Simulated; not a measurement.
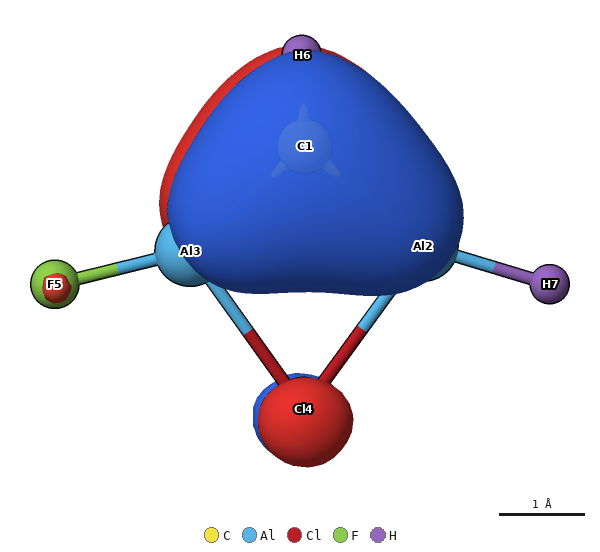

CH2Al2ClF. The HOMO at ±0.1 Å⁻³ᐟ² (red and blue are the two phases), seen across its widest extent.

Geometry: B3LYP/6-31G*.

The calculation used an electronic-structure code, isolated molecule in a Gaussian basis; Kohn-Sham density functional theory, functional PBE0.

```tsv
atom	x (Å)	y (Å)	z (Å)
C	-0.7822	-0.5105	-0.8369
Al	0.6709	-0.7548	0.2538
Al	-0.8358	1.3197	-0.7529
Cl	0.9815	1.5854	0.6498
F	-1.5099	2.7701	-1.1675
H	-1.4164	-1.2113	-1.3678
H	1.7706	-1.5635	1.0368
```

What is the character of this orbital?

By Hirshfeld shares it lies mainly on C1 (about 50 %), Al2 (about 20 %) and Al3 (about 20 %); it changes sign across the molecular plane (π type); π-bonding across C1–Al2 and C1–Al3. Its energy is −6.23 eV.

The run behind this (7 atoms in its input) needed 29 s of wall time on one thread of Intel Xeon at 2.5 GHz (Skylake/Cascade Lake). The host was shared, and the program was a development build.
